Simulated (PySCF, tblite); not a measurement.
# H₁₅N₃O₄PSi₃+, a fragment of a glass network as drawn (branched 4): infrared bands, interaction energy and NMR shifts, part 2 of 4

tblite 0.8.0 and PySCF 2.14.0. Atoms count from 0, parts from 1.

### 4 Counterpoise and decomposition: PBE0-D3(BJ)/def2-SVP

The job: settings as JSON, then the geometry in Å.

```
{"job": {"kind": "inter", "xc": "PBE0", "basis": "def2-SVP", "disp": "d3bj", "pairs": false}, "charge": 1, "multiplicity": 1, "parts": [{"atoms": "0-21", "charge": 0, "multiplicity": 1}, {"atoms": "22-25", "charge": 1, "multiplicity": 1}]}
O      2.731132     0.345733    -0.839468
P      2.141377     1.444640     0.044776
O      3.304463     2.144059     0.836402
O      1.589603     2.604285    -0.853061
N      1.006746     0.908934     1.056270
Si    -0.449582     0.138847     0.382276
N     -0.212914     0.128231    -1.315502
Si    -0.899706    -0.890301    -2.578873
N     -0.316857    -1.482453     0.949654
Si    -1.632658    -2.664467     0.954864
H      3.917893     1.577051     1.305171
H      2.247946     3.106153    -1.341415
H      0.854382     1.522706     1.834854
H     -1.566561     0.941984     0.876133
H      0.032192     1.039323    -1.670445
H     -0.598504    -2.268934    -2.178034
H     -0.150163    -0.492847    -3.770154
H     -2.338807    -0.664392    -2.687337
H      0.268096    -1.579462     1.768206
H     -2.340670    -2.597224     2.229643
H     -0.936417    -3.937794     0.766364
H     -2.465152    -2.272448    -0.174242
O      2.037975    -2.047060    -0.582846
H      1.931951    -2.463326    -1.443813
H      1.162150    -2.026762    -0.148732
H      2.451994    -0.656781    -0.735143
```

Method: PBE0-D3(BJ)/def2-SVP interaction energy, counterpoise and uncorrected, gas phase.

Log:

```text
part 1, own basis, geometry of the cluster
coarse grid: 20384 points
cycle   1  E = -1605.0045168327  dE =  1.641e+00  |g| = 1.309e+00  |ddm| = 4.789e+00
cycle   2  E = -1604.3262875693  dE =  6.782e-01  |g| = 2.194e+00  |ddm| = 3.646e+00
cycle   3  E = -1605.3088211971  dE = -9.825e-01  |g| = 4.398e-01  |ddm| = 2.814e+00
cycle   4  E = -1605.3461220175  dE = -3.730e-02  |g| = 8.730e-02  |ddm| = 4.377e-01
cycle   5  E = -1605.3474476411  dE = -1.326e-03  |g| = 2.376e-02  |ddm| = 8.516e-02
cycle   6  E = -1605.3475661617  dE = -1.185e-04  |g| = 8.287e-03  |ddm| = 3.049e-02
cycle   7  E = -1605.3475802535  dE = -1.409e-05  |g| = 1.323e-03  |ddm| = 7.682e-03
cycle   8  E = -1605.3475806421  dE = -3.886e-07  |g| = 3.013e-04  |ddm| = 1.784e-03
final grid: 178768 points
cycle   9  E = -1605.5456356023  dE = -2.694e-05  |g| = 1.009e-02  |ddm| = 2.857e-02
cycle  10  E = -1605.5456066039  dE =  2.900e-05  |g| = 1.550e-02  |ddm| = 2.251e-02
cycle  11  E = -1605.5456564535  dE = -4.985e-05  |g| = 1.214e-03  |ddm| = 1.425e-02
cycle  12  E = -1605.5456567333  dE = -2.798e-07  |g| = 3.453e-04  |ddm| = 1.400e-03
cycle  13  E = -1605.5456567557  dE = -2.242e-08  |g| = 9.803e-05  |ddm| = 4.213e-04
cycle  14  E = -1605.5456567579  dE = -2.183e-09  |g| = 1.801e-05  |ddm| = 1.175e-04
cycle  15  E = -1605.5456567580  dE = -5.275e-11  |g| = 8.146e-06  |ddm| = 2.353e-05
converged SCF energy = -1605.5456567580

part 2, own basis, geometry of the cluster
coarse grid: 2952 points
cycle   1  E = -76.4340685755  dE =  2.532e-01  |g| = 3.998e-01  |ddm| = 1.487e+00
cycle   2  E = -76.3980415773  dE =  3.603e-02  |g| = 6.035e-01  |ddm| = 5.880e-01
cycle   3  E = -76.4704049276  dE = -7.236e-02  |g| = 4.748e-02  |ddm| = 3.630e-01
cycle   4  E = -76.4708401379  dE = -4.352e-04  |g| = 3.847e-03  |ddm| = 2.822e-02
cycle   5  E = -76.4708428081  dE = -2.670e-06  |g| = 3.719e-04  |ddm| = 2.627e-03
final grid: 27328 points
cycle   6  E = -76.4846222375  dE = -6.864e-06  |g| = 2.368e-03  |ddm| = 7.408e-03
cycle   7  E = -76.4846205361  dE =  1.701e-06  |g| = 3.827e-03  |ddm| = 3.491e-03
cycle   8  E = -76.4846233828  dE = -2.847e-06  |g| = 5.000e-05  |ddm| = 2.120e-03
cycle   9  E = -76.4846233836  dE = -7.852e-10  |g| = 1.847e-05  |ddm| = 6.615e-05
converged SCF energy = -76.4846233836

part 1, own basis, relaxed alone
coarse grid: 20384 points
cycle   1  E = -1605.0633999606  dE =  1.688e+00  |g| = 1.261e+00  |ddm| = 4.798e+00
cycle   2  E = -1604.6791233386  dE =  3.843e-01  |g| = 1.870e+00  |ddm| = 2.713e+00
cycle   3  E = -1605.3521554778  dE = -6.730e-01  |g| = 3.010e-01  |ddm| = 1.866e+00
cycle   4  E = -1605.3694616914  dE = -1.731e-02  |g| = 7.127e-02  |ddm| = 2.989e-01
cycle   5  E = -1605.3703855760  dE = -9.239e-04  |g| = 1.567e-02  |ddm| = 6.379e-02
cycle   6  E = -1605.3704365810  dE = -5.100e-05  |g| = 5.588e-03  |ddm| = 1.973e-02
cycle   7  E = -1605.3704427191  dE = -6.138e-06  |g| = 1.274e-03  |ddm| = 5.174e-03
final grid: 178768 points
cycle   8  E = -1605.5690775440  dE = -2.178e-05  |g| = 1.125e-02  |ddm| = 2.961e-02
cycle   9  E = -1605.5690415226  dE =  3.602e-05  |g| = 1.739e-02  |ddm| = 2.335e-02
cycle  10  E = -1605.5691029841  dE = -6.146e-05  |g| = 1.489e-03  |ddm| = 1.483e-02
cycle  11  E = -1605.5691034104  dE = -4.263e-07  |g| = 2.890e-04  |ddm| = 1.482e-03
cycle  12  E = -1605.5691034262  dE = -1.578e-08  |g| = 8.680e-05  |ddm| = 3.532e-04
cycle  13  E = -1605.5691034278  dE = -1.680e-09  |g| = 1.737e-05  |ddm| = 1.019e-04
cycle  14  E = -1605.5691034279  dE = -5.912e-11  |g| = 7.663e-06  |ddm| = 2.086e-05
converged SCF energy = -1605.5691034279

part 2, own basis, relaxed alone
coarse grid: 2952 points
cycle   1  E = -76.5315786142  dE =  3.523e-01  |g| = 3.137e-01  |ddm| = 1.567e+00
cycle   2  E = -76.5346661307  dE = -3.088e-03  |g| = 2.959e-01  |ddm| = 3.417e-01
cycle   3  E = -76.5493788905  dE = -1.471e-02  |g| = 4.809e-02  |ddm| = 1.739e-01
cycle   4  E = -76.5497725656  dE = -3.937e-04  |g| = 3.412e-03  |ddm| = 2.525e-02
cycle   5  E = -76.5497744111  dE = -1.845e-06  |g| = 9.297e-05  |ddm| = 1.870e-03
final grid: 27328 points
cycle   6  E = -76.5623461288  dE = -1.081e-05  |g| = 1.105e-03  |ddm| = 6.860e-03
cycle   7  E = -76.5623461062  dE =  2.251e-08  |g| = 1.158e-03  |ddm| = 1.147e-03
cycle   8  E = -76.5623463349  dE = -2.287e-07  |g| = 1.113e-04  |ddm| = 6.479e-04
cycle   9  E = -76.5623463371  dE = -2.144e-09  |g| = 1.197e-05  |ddm| = 6.059e-05
cycle  10  E = -76.5623463371  dE = -2.613e-11  |g| = 6.534e-07  |ddm| = 8.205e-06
converged SCF energy = -76.5623463371

cluster
final grid: 206096 points
cycle   1  E = -1682.2195567786  dE = -1.846e-01  |g| = 3.546e-01  |ddm| = 1.771e+00
cycle   2  E = -1682.2092960572  dE =  1.026e-02  |g| = 4.456e-01  |ddm| = 8.607e-01
cycle   3  E = -1682.2499835565  dE = -4.069e-02  |g| = 8.397e-02  |ddm| = 4.463e-01
cycle   4  E = -1682.2512898543  dE = -1.306e-03  |g| = 1.294e-02  |ddm| = 7.350e-02
cycle   5  E = -1682.2513125911  dE = -2.274e-05  |g| = 8.286e-03  |ddm| = 1.791e-02
cycle   6  E = -1682.2513257206  dE = -1.313e-05  |g| = 1.396e-03  |ddm| = 7.063e-03
cycle   7  E = -1682.2513261185  dE = -3.979e-07  |g| = 3.871e-04  |ddm| = 1.493e-03
cycle   8  E = -1682.2513261465  dE = -2.795e-08  |g| = 1.131e-04  |ddm| = 4.019e-04
cycle   9  E = -1682.2513261490  dE = -2.505e-09  |g| = 2.675e-05  |ddm| = 1.229e-04
cycle  10  E = -1682.2513261492  dE = -1.683e-10  |g| = 6.848e-06  |ddm| = 3.419e-05
converged SCF energy = -1682.2513261492

part 1 in the basis of the cluster
final grid: 206096 points
cycle   1  E = -1605.5511901046  dE = -5.519e-03  |g| = 1.575e-02  |ddm| = 5.868e-01
cycle   2  E = -1605.5511575671  dE =  3.254e-05  |g| = 2.379e-02  |ddm| = 5.327e-02
cycle   3  E = -1605.5512650622  dE = -1.075e-04  |g| = 3.616e-03  |ddm| = 2.408e-02
cycle   4  E = -1605.5512674199  dE = -2.358e-06  |g| = 1.473e-03  |ddm| = 4.934e-03
cycle   5  E = -1605.5512678650  dE = -4.452e-07  |g| = 3.105e-04  |ddm| = 1.516e-03
cycle   6  E = -1605.5512678863  dE = -2.123e-08  |g| = 6.752e-05  |ddm| = 3.599e-04
cycle   7  E = -1605.5512678871  dE = -8.795e-10  |g| = 2.608e-05  |ddm| = 7.739e-05
converged SCF energy = -1605.5512678871

part 2 in the basis of the cluster
final grid: 206096 points
cycle   1  E = -76.4867900137  dE = -2.170e-03  |g| = 7.844e-03  |ddm| = 2.877e-01
cycle   2  E = -76.4867902103  dE = -1.965e-07  |g| = 9.968e-03  |ddm| = 1.726e-02
cycle   3  E = -76.4868089176  dE = -1.871e-05  |g| = 1.410e-03  |ddm| = 6.709e-03
cycle   4  E = -76.4868093236  dE = -4.060e-07  |g| = 1.481e-04  |ddm| = 1.197e-03
cycle   5  E = -76.4868093275  dE = -3.933e-09  |g| = 7.030e-06  |ddm| = 1.077e-04
cycle   6  E = -76.4868093275  dE = -1.012e-11  |g| = 1.788e-06  |ddm| = 7.942e-06
converged SCF energy = -76.4868093275

Interaction energy (kcal/mol)
  counterpoise     -137.163
  uncorrected      -142.049
  dispersion part    -3.347
  deformation        63.462
  binding           -73.701

Decomposition of the uncorrected value (kcal/mol)
  electrostatic     -84.328
  Pauli              81.417
  orbital          -135.790
  dispersion         -3.347

Charge of each part in the cluster: 0.302 0.698
```

Wall time 2.5 min (1 thread of Intel Xeon 6975P-C, shared host); peak memory 1 GiB.

Contacts at this geometry (a selection, picked against the atoms' radii; other short pairs can be missing):

```
   atoms  distance (Å)  kind (by distance and angle)  angle (°)
O0···H25          1.05              bonding distance          –
H24···N8          1.92                 hydrogen bond        162
```

The decomposition goes in steps from the parts' own densities: electrostatics between them unchanged, then the rise on making their orbitals orthogonal (called Pauli here; it holds the exchange-correlation between the parts too, so it can be small or negative at long range), then orbital relaxation, then the dispersion term. Charges of the parts share the cluster's density out in proportion to the parts' own densities.

The SCF energies in the log hold no dispersion term; the tabulated energies do.

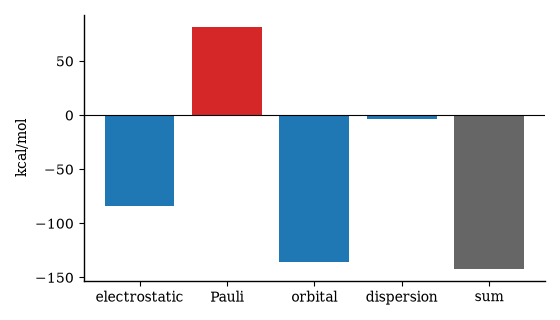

The terms of the uncorrected interaction energy.

The parts:

```
part                           SMILES  deformation (kcal/mol)  HOMO alone (eV)  charge in the cluster (e)
   1  O=P(O)(O)N[SiH](N[SiH3])N[SiH3]                   14.76            -7.15                      0.302
   2                           [OH3+]                   48.70           -20.60                      0.698
```

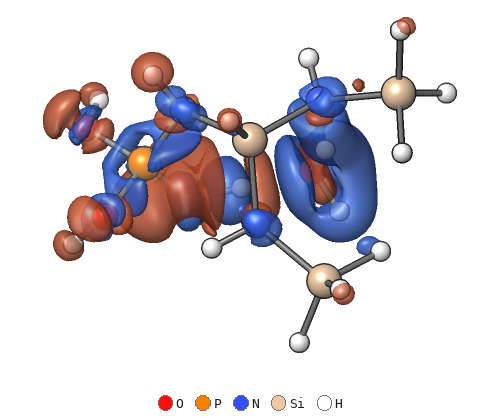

Density of the cluster less that of its parts, at ±0.02 e/Å³ (gain blue, loss red).

At this geometry H25 has moved to O0 of another part (1.05 Å), so this energy is mostly that of cutting a chemical bond between strained fragments, not an intermolecular interaction.

### 5 NMR shieldings: PBE0/pcSseg-1

The job, as its differences from that of step 4:

```diff
@@ -1,2 +1,2 @@
-{"job": {"kind": "inter", "xc": "PBE0", "basis": "def2-SVP", "disp": "d3bj", "pairs": false}, "charge": 1, "multiplicity": 1, "parts": [{"atoms": "0-21", "charge": 0, "multiplicity": 1}, {"atoms": "22-25", "charge": 1, "multiplicity": 1}]}
+{"job": {"kind": "nmr", "xc": "PBE0", "basis": "pcSseg-1"}, "charge": 1, "multiplicity": 1, "parts": [{"atoms": "0-21", "charge": 0, "multiplicity": 1}, {"atoms": "22-25", "charge": 1, "multiplicity": 1}]}
 O      2.731132     0.345733    -0.839468
```

With the program's defaults for keys left out, this is: GIAO PBE0/pcSseg-1 NMR shielding, non-relativistic, gas phase.

Log:

```text
coarse grid: 23328 points
cycle   1  E = -1682.5236561687  dE =  1.985e+00  |g| = 1.275e+00  |ddm| = 4.697e+00
cycle   2  E = -1682.3157788251  dE =  2.079e-01  |g| = 1.667e+00  |ddm| = 1.906e+00
cycle   3  E = -1682.8036515844  dE = -4.879e-01  |g| = 1.243e-01  |ddm| = 1.213e+00
cycle   4  E = -1682.8059740036  dE = -2.322e-03  |g| = 6.706e-02  |ddm| = 1.356e-01
cycle   5  E = -1682.8068303732  dE = -8.564e-04  |g| = 1.089e-02  |ddm| = 4.835e-02
cycle   6  E = -1682.8068491104  dE = -1.874e-05  |g| = 4.015e-03  |ddm| = 1.039e-02
cycle   7  E = -1682.8068517836  dE = -2.673e-06  |g| = 1.047e-03  |ddm| = 3.051e-03
final grid: 206096 points
cycle   8  E = -1682.8989058513  dE = -7.165e-05  |g| = 1.121e-02  |ddm| = 5.276e-02
cycle   9  E = -1682.8988780916  dE =  2.776e-05  |g| = 1.632e-02  |ddm| = 1.902e-02
cycle  10  E = -1682.8989293529  dE = -5.126e-05  |g| = 7.294e-04  |ddm| = 1.159e-02
cycle  11  E = -1682.8989294499  dE = -9.704e-08  |g| = 2.698e-04  |ddm| = 9.822e-04
cycle  12  E = -1682.8989294625  dE = -1.259e-08  |g| = 1.130e-04  |ddm| = 2.757e-04
cycle  13  E = -1682.8989294646  dE = -2.078e-09  |g| = 3.189e-05  |ddm| = 9.492e-05
cycle  14  E = -1682.8989294648  dE = -1.887e-10  |g| = 3.621e-06  |ddm| = 2.716e-05
converged SCF energy = -1682.8989294648

GIAO shielding tensors (ppm)
atom      isotropic    diamagn.    paramagn.     s11        s22        s33       span
  0 O      191.704     396.663    -204.959    165.507    179.779    229.825     64.318
  1 P      305.409     966.867    -661.458    269.567    299.700    346.959     77.392
  2 O      227.899     383.992    -156.093    191.723    207.251    284.724     93.001
  3 O      228.890     393.297    -164.407    187.884    215.063    283.723     95.839
  4 N      194.839     336.685    -141.846    167.488    187.418    229.611     62.123
  5 Si     379.275     887.522    -508.247    344.012    379.919    413.894     69.882
  6 N      238.197     335.319     -97.122    217.033    229.405    268.152     51.119
  7 Si     402.669     882.058    -479.389    366.979    397.519    443.510     76.530
  8 N      233.937     331.710     -97.774    219.215    227.269    255.326     36.111
  9 Si     400.619     880.283    -479.664    360.812    401.588    439.456     78.644
 10 H       27.286      28.486      -1.200     19.529     22.044     40.284     20.754
 11 H       26.824      26.896      -0.072     18.942     20.867     40.663     21.722
 12 H       29.053      34.341      -5.289     21.491     26.372     39.296     17.805
 13 H       26.157      32.998      -6.841     22.366     23.681     32.425     10.059
 14 H       31.232      39.322      -8.090     21.142     30.359     42.194     21.052
 15 H       27.002      32.791      -5.789     23.662     26.937     30.408      6.745
 16 H       26.776      30.001      -3.226     22.679     25.189     32.459      9.780
 17 H       26.629      29.723      -3.094     22.796     24.203     32.889     10.093
 18 H       31.240      36.569      -5.329     23.129     29.935     40.657     17.528
 19 H       26.657      28.342      -1.685     22.397     24.512     33.062     10.665
 20 H       26.675      28.656      -1.981     22.467     25.278     32.280      9.812
 21 H       27.001      30.772      -3.771     22.728     27.427     30.849      8.121
 22 O      284.540     393.945    -109.405    250.293    283.647    319.681     69.388
 23 H       28.710      32.441      -3.731     21.651     23.809     40.670     19.019
 24 H       24.630      34.978     -10.349     13.076     16.235     44.578     31.502
 25 H       15.671      27.839     -12.169     -0.289      5.070     42.232     42.522

== part 1 alone, relaxed ==
coarse grid: 20384 points
cycle   1  E = -1605.7914856228  dE =  1.719e+00  |g| = 1.299e+00  |ddm| = 4.481e+00
cycle   2  E = -1605.3995778103  dE =  3.919e-01  |g| = 1.934e+00  |ddm| = 2.388e+00
cycle   3  E = -1606.0788714101  dE = -6.793e-01  |g| = 3.056e-01  |ddm| = 1.681e+00
cycle   4  E = -1606.0956577713  dE = -1.679e-02  |g| = 7.224e-02  |ddm| = 2.543e-01
cycle   5  E = -1606.0965208770  dE = -8.631e-04  |g| = 1.642e-02  |ddm| = 5.540e-02
cycle   6  E = -1606.0965697531  dE = -4.888e-05  |g| = 6.578e-03  |ddm| = 1.841e-02
cycle   7  E = -1606.0965777839  dE = -8.031e-06  |g| = 1.379e-03  |ddm| = 5.046e-03
final grid: 178768 points
cycle   8  E = -1606.1751151411  dE = -2.308e-05  |g| = 1.264e-02  |ddm| = 2.634e-02
cycle   9  E = -1606.1750696818  dE =  4.546e-05  |g| = 1.990e-02  |ddm| = 2.240e-02
cycle  10  E = -1606.1751441911  dE = -7.451e-05  |g| = 1.733e-03  |ddm| = 1.454e-02
cycle  11  E = -1606.1751447082  dE = -5.171e-07  |g| = 4.063e-04  |ddm| = 1.479e-03
cycle  12  E = -1606.1751447365  dE = -2.837e-08  |g| = 9.542e-05  |ddm| = 3.660e-04
cycle  13  E = -1606.1751447383  dE = -1.781e-09  |g| = 2.326e-05  |ddm| = 1.035e-04
cycle  14  E = -1606.1751447384  dE = -9.550e-11  |g| = 9.406e-06  |ddm| = 2.438e-05
converged SCF energy = -1606.1751447384

GIAO shielding tensors (ppm)
atom      isotropic    diamagn.    paramagn.     s11        s22        s33       span
  0 O      172.404     402.307    -229.903    133.916    180.519    202.776     68.860
  1 P      313.070     966.448    -653.378    233.273    258.145    447.791    214.518
  2 O      217.645     385.699    -168.054    171.604    179.388    301.942    130.337
  3 O      222.851     392.786    -169.935    187.149    200.796    280.609     93.460
  4 N      193.666     335.696    -142.031    165.324    179.104    236.570     71.246
  5 Si     383.958     887.257    -503.299    347.177    397.443    407.254     60.077
  6 N      232.414     335.374    -102.960    208.258    222.340    266.645     58.387
  7 Si     411.019     881.302    -470.284    370.056    402.717    460.282     90.226
  8 N      243.722     330.099     -86.377    217.116    232.065    281.987     64.871
  9 Si     407.747     880.646    -472.899    364.606    396.287    462.348     97.742
 10 H       28.502      26.387       2.116     21.235     23.699     40.573     19.338
 11 H       28.556      32.041      -3.485     22.166     24.091     39.411     17.245
 12 H       30.151      36.999      -6.848     22.835     29.040     38.579     15.744
 13 H       26.641      34.981      -8.340     23.017     25.490     31.415      8.398
 14 H       28.467      38.224      -9.757     15.357     27.228     42.816     27.459
 15 H       26.791      30.425      -3.634     23.113     24.697     32.563      9.450
 16 H       26.859      29.450      -2.591     22.704     25.283     32.589      9.885
 17 H       26.885      31.113      -4.229     23.548     25.912     31.194      7.646
 18 H       31.649      36.095      -4.446     22.682     30.269     41.996     19.314
 19 H       26.895      28.622      -1.727     22.861     24.917     32.908     10.047
 20 H       26.747      30.210      -3.462     22.628     25.781     31.832      9.204
 21 H       26.938      30.535      -3.597     24.052     25.326     31.436      7.384

== part 2 alone, relaxed ==
coarse grid: 2952 points
cycle   1  E = -76.5774225892  dE =  3.636e-01  |g| = 3.174e-01  |ddm| = 1.388e+00
cycle   2  E = -76.5803509265  dE = -2.928e-03  |g| = 3.036e-01  |ddm| = 2.812e-01
cycle   3  E = -76.5945182219  dE = -1.417e-02  |g| = 5.118e-02  |ddm| = 1.377e-01
cycle   4  E = -76.5949350199  dE = -4.168e-04  |g| = 3.672e-03  |ddm| = 2.069e-02
cycle   5  E = -76.5949369679  dE = -1.948e-06  |g| = 2.231e-04  |ddm| = 1.582e-03
final grid: 27328 points
cycle   6  E = -76.6076958520  dE = -9.856e-06  |g| = 1.573e-03  |ddm| = 5.566e-03
cycle   7  E = -76.6076957286  dE =  1.234e-07  |g| = 1.728e-03  |ddm| = 1.224e-03
cycle   8  E = -76.6076961915  dE = -4.629e-07  |g| = 1.417e-04  |ddm| = 7.231e-04
cycle   9  E = -76.6076961947  dE = -3.202e-09  |g| = 1.183e-05  |ddm| = 5.628e-05
cycle  10  E = -76.6076961947  dE = -2.454e-11  |g| = 1.317e-06  |ddm| = 6.580e-06
converged SCF energy = -76.6076961947

GIAO shielding tensors (ppm)
atom      isotropic    diamagn.    paramagn.     s11        s22        s33       span
  0 O      298.184     380.594     -82.409    266.472    314.030    314.051     47.579
  1 H       23.782      24.533      -0.751     16.691     17.376     37.279     20.588
  2 H       23.779      24.529      -0.750     16.689     17.373     37.274     20.586
  3 H       23.786      24.537      -0.751     16.693     17.381     37.284     20.591
```

It took 2.7 min on 1 thread of Intel Xeon 6975P-C, shared host; peak memory 1.5 GiB.

The references, computed at this level on geometries of the same kind, shield at (ppm): 1H TMS 31.72, 29Si TMS 349.2, 15N NH3 267.7, 17O H2O 336.1, 31P H3PO4 318.4. Their shielding less the atom's gives the shift. The references are single molecules in the gas phase, so shifts against H2O, NH3, PH3, H3PO4 or CFCl3 are not on the usual liquid scales and can be off by tens of ppm. Each atom is listed at this fixed geometry, with no averaging over motion; a spectrum would average atoms that exchange fast.

```
atoms  σ (ppm)  δ (ppm)
  H25    15.67    16.05
  H24    24.63     7.09
  H13    26.16     5.56
  H17    26.63     5.09
  H19    26.66     5.06
  H20    26.67     5.04
  H16    26.78     4.94
  H11    26.82     4.89
  H21    27.00     4.72
  H15    27.00     4.71
  H10    27.29     4.43
  H23    28.71     3.01
  H12    29.05     2.66
  H14    31.23     0.49
  H18    31.24     0.48
   O0    191.7    144.4
   O2    227.9    108.2
   O3    228.9    107.2
  O22    284.5     51.5
   P1    305.4     13.0
   N4    194.8     72.9
   N8    233.9     33.8
   N6    238.2     29.5
  Si5    379.3    -30.1
  Si9    400.6    -51.5
  Si7    402.7    -53.5
```

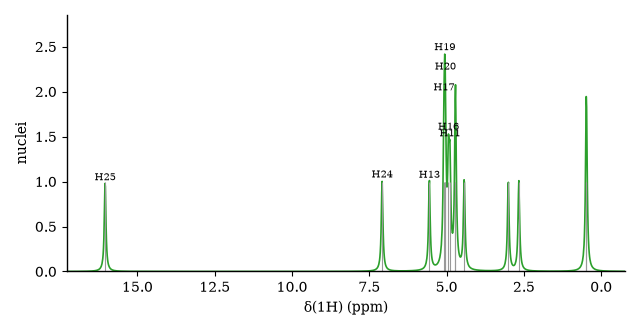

1H lines at the computed shifts, without couplings. Lines are broadened to a width of 0.06 ppm (Lorentzian).

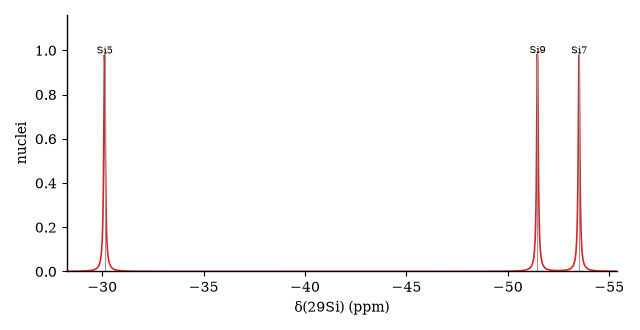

29Si lines at the computed shifts, without couplings. Lines are broadened to a width of 0.09 ppm (Lorentzian).

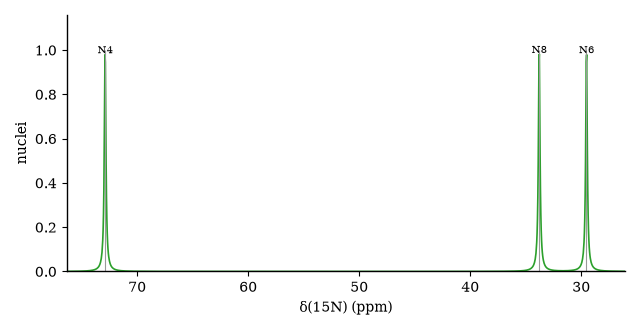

15N lines at the computed shifts, without couplings. Lines are broadened to a width of 0.17 ppm (Lorentzian).

Charges from the same density, by scheme (e):

```
atoms  Mulliken    IAO  Hirshfeld  ESP fit
   O0     -0.51  -0.76      -0.23    -0.71
   P1      1.36   2.00       0.63     1.35
   O2     -0.44  -0.73      -0.20    -0.63
   O3     -0.45  -0.73      -0.19    -0.62
   N4     -0.77  -0.93      -0.26    -1.00
  Si5      1.11   1.23       0.47     0.99
   N6     -0.91  -0.96      -0.33    -0.94
  Si7      0.56   0.74       0.38     0.56
   N8     -0.92  -0.94      -0.30    -0.88
  Si9      0.60   0.75       0.39     0.55
  O22     -0.44  -0.62      -0.20    -0.83
```

Hirshfeld charges:

O0 -0.23; P1 0.63; O2 -0.20; O3 -0.19; N4 -0.26; Si5 0.47; N6 -0.33; Si7 0.38; N8 -0.30; Si9 0.39; H10 0.22; H11 0.23; H12 0.15; H13 -0.06; H14 0.10; H15 -0.07; H16 -0.06; H17 -0.06; H18 0.13; H19 -0.06; H20 -0.06; H21 -0.06; O22 -0.20; H23 0.20; H24 0.12; H25 0.12

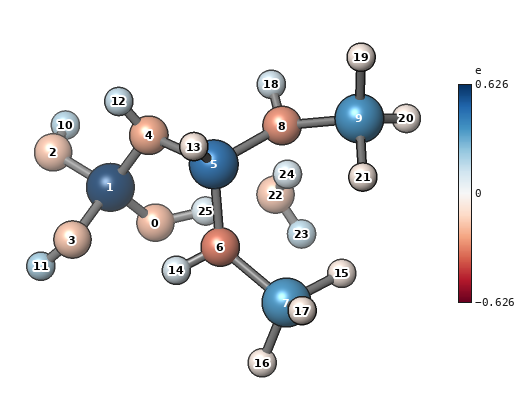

Hirshfeld charges, as colours on the atoms.

Mayer bond orders: O0–P1 1.29, P1–O2 1.15, P1–O3 1.14, P1–N4 1.21, N4–Si5 0.72, Si5–N6 0.99, N6–Si7 0.85, Si5–N8 0.94, N8–Si9 0.82.

(Part 2 of 4 ends here.)
